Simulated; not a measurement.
# Relaxation around Y on the Al site in AlN

Y on the Al site in AlN, a crystal with space group F4̄3m: charge state +1, in a supercell of 54 atoms whose total spin moment was set to 1 μB. The atoms were relaxed with r²SCAN.

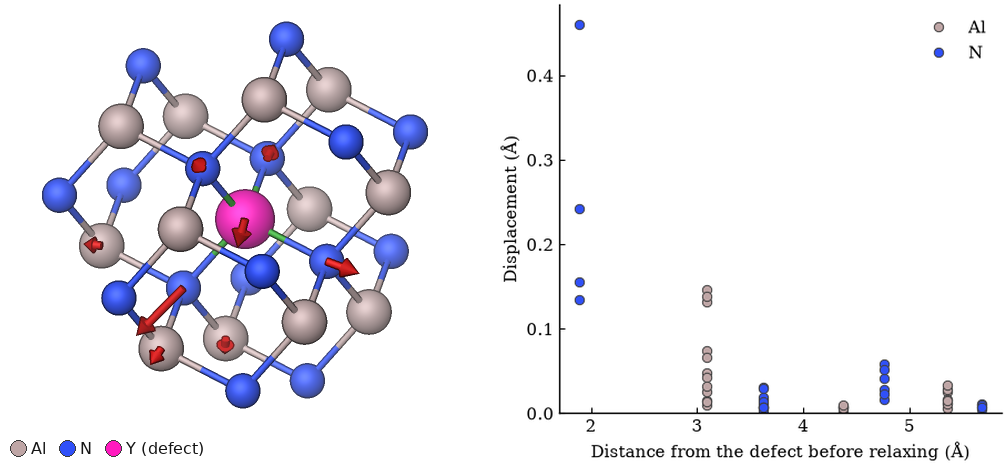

Left: the surroundings of the defect before relaxing, with arrows 3 times as long as the displacements. Right: how far each other atom moves.

The nearest neighbours of the Y atom are four N. Their distance from it grows from 1.89 to 2.15 Å on average. Y itself leaves the site's centre by 0.20 Å. The largest displacement of another atom is 0.46 Å; beyond 4.6 Å, half the shortest distance between a defect and its periodic image, no atom moves by more than 0.06 Å.

Measured cost: 3.4 min on 4 threads of Arm Neoverse V1, shared host (relaxation of atoms, r2SCAN, spin-polarised, YAl26N27, 54 atoms, charge +1, k-mesh 1×1×1, cutoff 500 eV).
